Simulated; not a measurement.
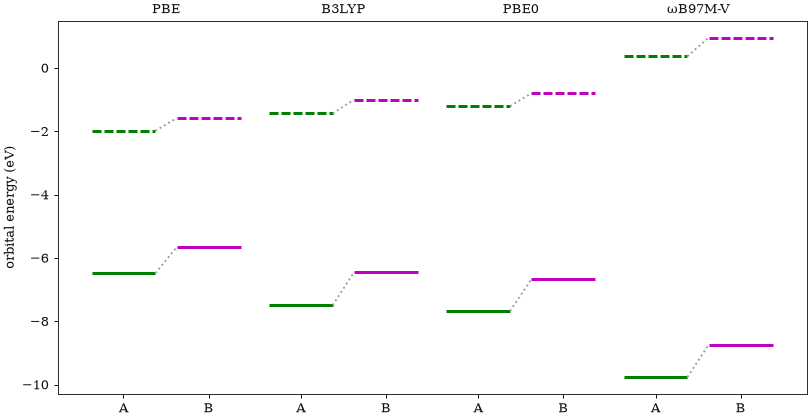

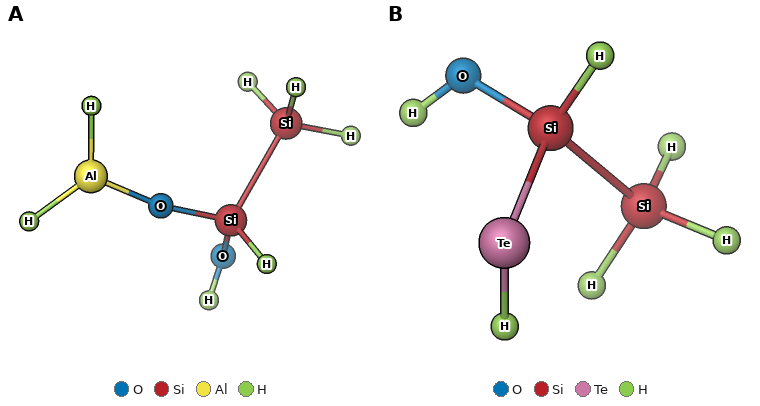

One change: A, AlSi₂H₇O₂ (SMILES O[Si@@H]([SiH3])[O][AlH2]), becomes B, Si₂H₆TeO (SMILES O[Si@H]([SiH3])[TeH]). AlH₂O (bound through O) on Si is replaced by TeH. HOMO (solid) and LUMO (dashed) computed in def2-TZVPP at PBE0-D4/def2-TZVP geometries, both minima by their frequencies, gas phase. Empty levels above zero depend strongly on the basis.

### What does the change do to HOMO and LUMO?

PBE: the HOMO rises by 0.82 eV, the LUMO rises by 0.40 eV, and the separation goes from 4.50 to 4.08 eV. B3LYP: the HOMO rises by 1.05 eV, the LUMO rises by 0.43 eV, and the separation goes from 6.06 to 5.45 eV. PBE0: the HOMO rises by 1.00 eV, the LUMO rises by 0.41 eV, and the separation goes from 6.47 to 5.88 eV. ωB97M-V: the HOMO rises by 1.02 eV, the LUMO rises by 0.59 eV, and the separation goes from 10.13 to 9.70 eV.

### Do the functionals agree on the effect?

They agree on the direction for both levels; the HOMO shift lies between 0.82 and 1.05 eV and the LUMO shift between 0.40 and 0.59 eV, while the separations themselves differ by up to 5.6 eV between functionals.

Caveats: core potentials past krypton; spin-orbit coupling is left out, and with Te it can shift these values; one conformer of each flexible molecule.
